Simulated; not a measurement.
# Random alloy of the polar orthorhombic (Pca2_1) HfO2 with Si on Hf sites line, x = 0.0312 (96 atoms): geometry optimisation

Wanted: the relaxed structure of random alloy of the polar orthorhombic (Pca2_1) HfO2 with Si on Hf sites line, x = 0.0312 (96 atoms) and its electronic structure.

Program: an electronic-structure code. Level of theory: Kohn-Sham DFT, PBE, PAW (set soft_2), plane waves. Results are calculated unless marked as measured.

## Step 1: The starting structure

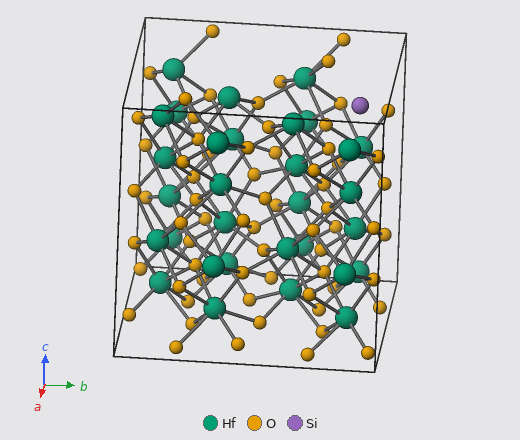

Start, viewed slightly off an axis; hafnium teal, oxygen orange, silicon purple. Bonds to atoms that aren't drawn are left out. Some periodic images of atoms are drawn too.

The cell holds 96 atoms: 31 Hf, 64 O and 1 Si. Its edges and angles: a = 10.517 Å, b = 10.078 Å, c = 10.138 Å, α = 90.0°, β = 90.0°, γ = 90.0°. It derives from HfO2 (polar orthorhombic (Pca2_1) HfO2 with Si on Hf sites) and SiO2, repeated 2×2×2. Polar orthorhombic (Pca2_1) HfO2 with Si on Hf sites: 96 atoms, 1 of 32 Hf sites given to Si at random, cell and internal coordinates interpolated linearly between the end members (Vegard's rule); not relaxed, displaced by a Gaussian of 0.02 Å. Lattice constants are starting values near those of PBE.

What the set-up can't give: The host structure and its lattice constant were typed by rule, without a check against the phase diagram. No spin–orbit coupling is included, so levels derived from the heavy atoms are approximate.

## Step 2: Single point at the start

A single point comes first, to see the forces before anything moves.

Input file input.yaml:

```yaml
crystal:
  lattice:
    - [10.51713, 0.0, 0.0]
    - [0.0, 10.07808, 0.0]
    - [0.0, 0.0, 10.13795]
  atoms:
    - { symbol: Hf, position: [0.01859, 0.13129, 0.12896] }
    - { symbol: Hf, position: [0.48246, 0.36922, 0.37546] }
    - { symbol: Hf, position: [0.26882, 0.36599, 0.13063] }
    - { symbol: Hf, position: [0.23403, 0.1354, 0.37594] }
    - { symbol: O, position: [0.17939, 0.03024, 0.05524] }
    - { symbol: O, position: [0.31791, 0.46866, 0.30127] }
    - { symbol: O, position: [0.43008, 0.47016, 0.05083] }
    - { symbol: O, position: [0.07218, 0.03279, 0.30399] }
    - { symbol: O, position: [0.36521, 0.23064, 0.00426] }
    - { symbol: O, position: [0.13472, 0.26747, 0.25555] }
    - { symbol: O, position: [0.11218, 0.26721, 0.00314] }
    - { symbol: O, position: [0.38489, 0.23067, 0.25448] }
    - { symbol: Hf, position: [0.01338, 0.13297, 0.63327] }
    - { symbol: Hf, position: [0.48591, 0.36712, 0.87825] }
    - { symbol: Hf, position: [0.26408, 0.37086, 0.6301] }
    - { symbol: Hf, position: [0.23329, 0.13288, 0.88414] }
    - { symbol: O, position: [0.18023, 0.03222, 0.55359] }
    - { symbol: O, position: [0.31933, 0.46673, 0.80231] }
    - { symbol: O, position: [0.4296, 0.47016, 0.55466] }
    - { symbol: O, position: [0.07177, 0.03157, 0.80475] }
    - { symbol: O, position: [0.36207, 0.23449, 0.50551] }
    - { symbol: O, position: [0.13593, 0.26897, 0.75435] }
    - { symbol: O, position: [0.11565, 0.27102, 0.50881] }
    - { symbol: O, position: [0.38384, 0.22913, 0.7535] }
    - { symbol: Hf, position: [0.0158, 0.63424, 0.13062] }
    - { symbol: Hf, position: [0.48065, 0.86689, 0.38163] }
    - { symbol: Hf, position: [0.26594, 0.86901, 0.12956] }
    - { symbol: Hf, position: [0.23412, 0.63287, 0.38081] }
    - { symbol: O, position: [0.18038, 0.53124, 0.05168] }
    - { symbol: O, position: [0.32072, 0.96924, 0.30523] }
    - { symbol: O, position: [0.43228, 0.96937, 0.05226] }
    - { symbol: O, position: [0.06879, 0.53184, 0.30315] }
    - { symbol: O, position: [0.36285, 0.73209, 0.00328] }
    - { symbol: O, position: [0.13783, 0.76711, 0.25692] }
    - { symbol: O, position: [0.11427, 0.76918, 0.00234] }
    - { symbol: O, position: [0.38682, 0.73347, 0.25262] }
    - { symbol: Hf, position: [0.01499, 0.63256, 0.62729] }
    - { symbol: Si, position: [0.4851, 0.86918, 0.8783] }
    - { symbol: Hf, position: [0.26617, 0.8649, 0.62992] }
    - { symbol: Hf, position: [0.23143, 0.63473, 0.88081] }
    - { symbol: O, position: [0.17995, 0.52946, 0.55551] }
    - { symbol: O, position: [0.32374, 0.96531, 0.80544] }
    - { symbol: O, position: [0.4331, 0.96967, 0.55063] }
    - { symbol: O, position: [0.07164, 0.53064, 0.80181] }
    - { symbol: O, position: [0.36116, 0.73309, 0.50606] }
    - { symbol: O, position: [0.13531, 0.76903, 0.75224] }
    - { symbol: O, position: [0.11502, 0.76809, 0.50413] }
    - { symbol: O, position: [0.38631, 0.73372, 0.75598] }
    - { symbol: Hf, position: [0.51651, 0.13277, 0.13015] }
    - { symbol: Hf, position: [0.98568, 0.36796, 0.38135] }
    - { symbol: Hf, position: [0.76491, 0.36267, 0.13205] }
    - { symbol: Hf, position: [0.73866, 0.13338, 0.3798] }
    - { symbol: O, position: [0.67974, 0.03076, 0.05303] }
    - { symbol: O, position: [0.81787, 0.46797, 0.30103] }
    - { symbol: O, position: [0.93047, 0.46841, 0.05398] }
    - { symbol: O, position: [0.56967, 0.03296, 0.30342] }
    - { symbol: O, position: [0.86767, 0.22824, 0.00322] }
    - { symbol: O, position: [0.63821, 0.27302, 0.25401] }
    - { symbol: O, position: [0.61358, 0.26755, 0.00713] }
    - { symbol: O, position: [0.88595, 0.23335, 0.25387] }
    - { symbol: Hf, position: [0.51308, 0.13312, 0.63099] }
    - { symbol: Hf, position: [0.98696, 0.36728, 0.87878] }
    - { symbol: Hf, position: [0.76657, 0.36798, 0.63055] }
    - { symbol: Hf, position: [0.73436, 0.1348, 0.88073] }
    - { symbol: O, position: [0.68362, 0.0332, 0.5543] }
    - { symbol: O, position: [0.81691, 0.4702, 0.80383] }
    - { symbol: O, position: [0.93154, 0.47107, 0.55221] }
    - { symbol: O, position: [0.57157, 0.02988, 0.80686] }
    - { symbol: O, position: [0.86097, 0.22851, 0.50124] }
    - { symbol: O, position: [0.63481, 0.26578, 0.75836] }
    - { symbol: O, position: [0.61288, 0.26534, 0.5067] }
    - { symbol: O, position: [0.88538, 0.22955, 0.75623] }
    - { symbol: Hf, position: [0.51669, 0.63164, 0.13278] }
    - { symbol: Hf, position: [0.98475, 0.87071, 0.38099] }
    - { symbol: Hf, position: [0.76846, 0.86772, 0.12759] }
    - { symbol: Hf, position: [0.73916, 0.63142, 0.37961] }
    - { symbol: O, position: [0.67867, 0.5306, 0.05348] }
    - { symbol: O, position: [0.82038, 0.97031, 0.30654] }
    [... 12 atom lines left out ...]
    - { symbol: O, position: [0.93159, 0.97206, 0.5545] }
    - { symbol: O, position: [0.57168, 0.52926, 0.80129] }
    - { symbol: O, position: [0.86076, 0.73445, 0.504] }
    - { symbol: O, position: [0.63916, 0.76645, 0.75364] }
    - { symbol: O, position: [0.61368, 0.76983, 0.50462] }
    - { symbol: O, position: [0.8869, 0.73203, 0.75485] }
kpoints:
  mp_grid: { grid: [2, 2, 2] }
hamiltonian:
  xc: pbe
scf:
  occupations: { method: fermi_dirac, width: 0.025 }
output:
  forces: true
```

Launch:

```bash
$ dft run input.yaml --threads 6 --pin off --max-ram 102400MiB --backend cuda --events-out ev --progress --plain --runs-dir out
```

Numbers of over 12 decimals in the logs are rounded to 6 here.

Log:

```text
Engine: dft, x86_64-unknown-linux-gnu
Pseudopotentials: kind: paw
Pseudopotential: Hf, paw, valence charge 26, recommended cutoff 420 eV (normal), Hf.paw
Pseudopotential: O, paw, valence charge 6, recommended cutoff 420 eV (normal), O.paw
Pseudopotential: Si, paw, valence charge 4, recommended cutoff 420 eV (normal), Si.paw
[... 5 lines on functional and potentials left out ...]
concurrent solve slots: 4 of 6 are kept, ahead of what memory takes: no pass of the eigensolver takes more rounds on 4
device memory: the entry about to start is reckoned to put 18.3 GiB on a device that reports 78.0 GiB free
GPU FFT provider: cuFFT
GPU libraries: cuBLAS 13.8.2, cuFFT 12.4.0, cuSOLVER 12.3.4
Crystal: 96 atoms, lattice volume = 1074.546 Å³
Basis set: ecut = 420 eV, 20999 PW (Γ), exchange–correlation on 144×144×144 points (8 copies of the dense FFT grid, shifted against one another)
Bands: 693, of which v1, the nominal top of the filled ones, is band 597 counted from 1 (596 counted from 0)
Symmetry: 1 space group operations
Space group: P1 (ITA 1), of the structure as read, at distance tolerance 1.0e-4 Å
k-points: 8
[... 7 lines on functional and potentials left out ...]
Initial density: superposition of atomic densities (neutral atoms: chi_scale 0, normalization atom), corrected by the library's trained network
Initial wavefunctions: pseudopotential atomic-orbital guess
GPU buffer pool allocated for 373248 grid points (all kernels)
GPU transforms: local potential and band sums: pruned to the plane-wave sphere, on 72×72×72
Functional: x = pbe(κ = 0.804, μ = 0.219515), c = pbe(β = 0.066725)
SCF iter   1: F=—  HF=-524477.793219 eV  |F-HF|=—  |Δ(HF+E_count)|=         —  Δρ=4.48e-3  dr2=3.61e-1  ethr=1.77e-3  ⟨swp⟩=5.0  Hψ=16397  notcnv=0  defer=591
preconditioner: auto → Resta (q_TF=auto, 2.777 Å⁻¹)  ε∞=5.7  [insulator: Δε(μ)=2.903 eV  Ē_g=17.504 eV  σ=0.025 eV  W_gap=1.00  n_scr=400 (ndim 8)  ℏωp=38.1 eV  f_vac=0.043  D(μ)=0.00/eV (n_scr^D=0)  ε∞_Penn≈5.7]
SCF iter   2: F=—  HF=-524477.741765 eV  |F-HF|=—  |Δ(HF+E_count)|=   5.15e-2  Δρ=2.23e-3  dr2=7.64e-2  ethr=3.03e-5  ⟨swp⟩=2.0  Hψ=8919  notcnv=0  defer=720
SCF iter   3: F=—  HF=-524477.738217 eV  |F-HF|=—  |Δ(HF+E_count)|=   3.55e-3  Δρ=9.44e-4  dr2=1.72e-2  ethr=6.40e-6  ⟨swp⟩=2.0  Hψ=6916  notcnv=0  defer=712
automatic band count: iteration 3 solves 692 bands in place of 693: the levels show a gap, and the empty bands left out lie too high to hold charge; the band table lists the bands solved (type scf.n_extra_bands for more)
SCF iter   4: F=—  HF=-524477.740645 eV  |F-HF|=—  |Δ(HF+E_count)|=   2.43e-3  Δρ=3.03e-4  dr2=1.10e-3  ethr=1.44e-6  ⟨swp⟩=2.0  Hψ=8574  notcnv=0  defer=712
SCF iter   5: F=—  HF=-524477.728841 eV  |F-HF|=—  |Δ(HF+E_count)|=   1.18e-2  Δρ=2.09e-4  dr2=3.99e-4  ethr=9.25e-8  ⟨swp⟩=2.0  Hψ=11111  notcnv=0  defer=712
SCF iter   6: F=—  HF=-524477.728609 eV  |F-HF|=—  |Δ(HF+E_count)|=   2.32e-4  Δρ=4.87e-5  dr2=2.16e-5  ethr=3.35e-8  ⟨swp⟩=2.0  Hψ=9568  notcnv=0  defer=712
SCF iter   7: F=—  HF=-524477.737287 eV  |F-HF|=—  |Δ(HF+E_count)|=   8.68e-3  Δρ=2.42e-5  dr2=5.22e-6  ethr=1.81e-9  ⟨swp⟩=2.0  Hψ=9552  notcnv=0  defer=712
SCF iter   8: F=—  HF=-524477.737287 eV  |F-HF|=—  |Δ(HF+E_count)|=   1.46e-7  Δρ=9.01e-6  dr2=7.96e-7  ethr=4.37e-10  ⟨swp⟩=2.0  Hψ=9568  notcnv=0  defer=712
SCF iter   9: F=—  HF=-524477.737287 eV  |F-HF|=—  |Δ(HF+E_count)|=   3.18e-7  Δρ=3.46e-6  dr2=1.35e-7  ethr=6.67e-11  ⟨swp⟩=2.0  Hψ=8602  notcnv=0  defer=712
SCF iter  10: F=-524477.737287 eV  HF=-524477.737287 eV  |F-HF|=2.00e-8  |Δ(HF+E_count)|=   4.90e-8  Δρ=2.27e-6  dr2=4.53e-8  ethr=8.38e-12  ⟨swp⟩=4.4  Hψ=18381  notcnv=0
SCF 1 converged in 10 iterations: F = -524477.737287 eV  dr2 = 4.53e-8
  greatest PAW one-centre occupation: 0.999 electrons in one spin orbital (limit 2), on the Hf atom at site 72 (counted from 0), in its partial waves of l = 0
SCF converged after 10 iterations
Free energy (F): -524477.737287 eV
Harris-Foulkes:  -524477.737287 eV  (|F-HF|=2.00e-8)
Internal energy: -524477.737287 eV  (E = F + TS)
E sigma→0 (E₀):  -524477.737287 eV
Fermi energy:    15.927022 eV
--- Per-component energies (eV) ---
  E_band       = 638.428236
  E_kinetic    = 24340.805710
  E_local      = -187890.344769  (includes V_loc(G=0)·N_el)
  E_nonlocal   = -35436.575244
  E_hartree    = 86042.113775
  E_xc         = -14088.255012
  E_vxc        = -14339.920795  (∫ρ·V_xc dr)
  E_paw        = -225377.611304  (= ΣΔE_a)
  E_vpaw       = 41880.099200  (= ΣTr[D̂ρ^β])
  E_aug_tail   = 0.158577  (compensation charges beyond the density's cutoff)
  E_ewald      = -172068.029020
  E_smearing   = -0.000000  (= −TS)
  E_closure    = -0.000000  (closes the sum)
  Σ components = -524477.737287   (vs F -524477.737287, Δ=0.00e0)
--- Forces (eV/Å), atoms counted from 1 ---
  atom   1  Hf    -0.91054951     0.52645056     0.00318090
  atom   2  Hf     0.46086682    -0.87682496     1.43726170
  atom   3  Hf    -0.37200743     0.50641856    -0.86786180
  atom   4  Hf     0.41045480    -0.19207644     1.45925196
  atom   5  O     -0.04971931     0.37819286     0.06010844
  atom   6  O      0.06470777    -0.00200042     0.19742080
  atom   7  O     -0.17633446    -0.44107444     0.33465741
  atom   8  O     -0.36332941    -0.20223632    -0.14482830
  atom   9  O     -0.18255714     0.18392693     0.29400973
  atom  10  O      0.07030396     0.32416174    -0.37442115
  atom  11  O      0.59751363    -0.18298321     0.47445702
  atom  12  O     -0.06720366     0.20056767    -0.12828506
  atom  13  Hf     0.91667936     0.15973226    -0.65598650
  atom  14  Hf    -0.38373190     0.03237727    -0.19916683
[...]
atom  95  O     -0.29274891    -0.24979224     0.18882980
  atom  96  O      0.12973262    -0.00056820    -0.04771122
  max |Σ_I F_I| component: 8.35e-5 eV/Å
```

Run time: 4.5 s. Hardware: 1 × NVIDIA H100 80GB HBM3 with 6 threads of AMD EPYC 7R13 (Zen 3), shared host; peak memory 1.4 GiB; 9.7 s of CPU time.

That memory is the host's; the program planned up to 18.3 GiB on the GPU.

The run gave:

```
free energy            : -524477.7373 eV
free energy per atom   : -5463.3098 eV/atom
SCF cycles             : 10
r.m.s. force component : 0.567 eV/Å
longest force          : 3.139 eV/Å
Fermi energy           : 15.93 eV
```

The r.m.s. force component of 0.57 eV/Å sets the starting point.

Neighbours are counted within 2.82 Å (O-Hf), 2.16 Å (O-Si).

Length of the force by element and coordination:

```tsv
element	coordination	atoms	mean length of the force (eV/Å)	spread	least	most
Hf	all	31	1.03	0.422	0.291	1.75
O	all	64	0.695	0.549	0.138	3.14
O	3	34	0.712	0.567	0.170	3.14
O	4	30	0.675	0.528	0.138	2.66
Si	all	1	1.98	0	1.98	1.98
```

(Continued in part 2 of 4.)

[Logs are printed without paths, hosts, clocks, repeated set-up lines and the standing remarks that a program may print on its own settings, such as how far it seeks lower states.]

[Hosts, paths, dates, database ids (printed as entryN), source tags and the programs' standing remarks are cut or masked in the printed files.]
